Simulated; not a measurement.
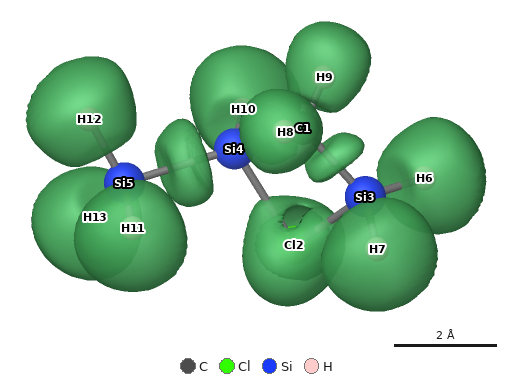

Figure 1: CH8ClSi3 (charge +1). Isosurface of the electron localisation function at 0.8 (green), seen across its widest extent. Only the valence region is drawn (cores and ρ < 0.01 e/Å³ removed).

Geometry: B3LYP/6-31G*.

Method: isolated molecule in a Gaussian basis; Kohn-Sham density functional theory, functional PBE0.

The calculation's input:

```
crystal:
  periodic: [false, false, false]
  atoms:
    - {symbol: C, position_ang: [-0.283747, 0.692408, -0.680741]}
    - {symbol: Cl, position_ang: [1.930611, 0.012210, -2.542676]}
    - {symbol: Si, position_ang: [-0.307588, 0.092272, -2.459833]}
    - {symbol: Si, position_ang: [1.576031, 0.570508, -0.318908]}
    - {symbol: Si, position_ang: [2.900399, 2.469514, 0.165714]}
    - {symbol: H, position_ang: [-0.720007, -1.300070, -2.699206]}
    - {symbol: H, position_ang: [-0.670596, 1.057304, -3.510232]}
    - {symbol: H, position_ang: [-0.658757, 1.718228, -0.597341]}
    - {symbol: H, position_ang: [-0.871032, 0.051928, -0.013401]}
    - {symbol: H, position_ang: [1.925278, -0.721603, 0.310533]}
    - {symbol: H, position_ang: [2.432016, 3.550752, -0.730637]}
    - {symbol: H, position_ang: [2.631569, 2.763540, 1.592580]}
    - {symbol: H, position_ang: [4.304889, 2.079372, -0.086953]}
basis:
  gaussian:
    orbitals: def2-SVPD
total_charge: 1
hamiltonian:
  xc: pbe0
output:
  forces: true
  orbitals: {seedname: orbitals}
```

Launched as:

```sh
dft run input.yaml --threads 2 --pin off --max-ram 4350MiB --events-out events.jsonl --progress --plain --runs-dir runs
```

> Describe the localisation domains.

The ELF exceeds this value in two regions between bonded C–Si atoms (shared pairs), one region between bonded Si–Si atoms (shared pairs), eight regions around hydrogen nuclei and one region on Cl in which the atom's valence shell and bonds are merged.

Values along some short contacts:
C–Si (1.88 Å): the ELF peaks at about 0.95 between the atoms (a covalent bond). Si–Cl (2.24 Å): the ELF peaks at about 0.90 between the atoms, as expected for a shared but strongly polarised pair.

Time and hardware: the run behind this (13 atoms in its input) took 4.5 s on 2 threads of Intel Xeon 6975P-C (Granite Rapids). The host was shared, and the program was a development build.
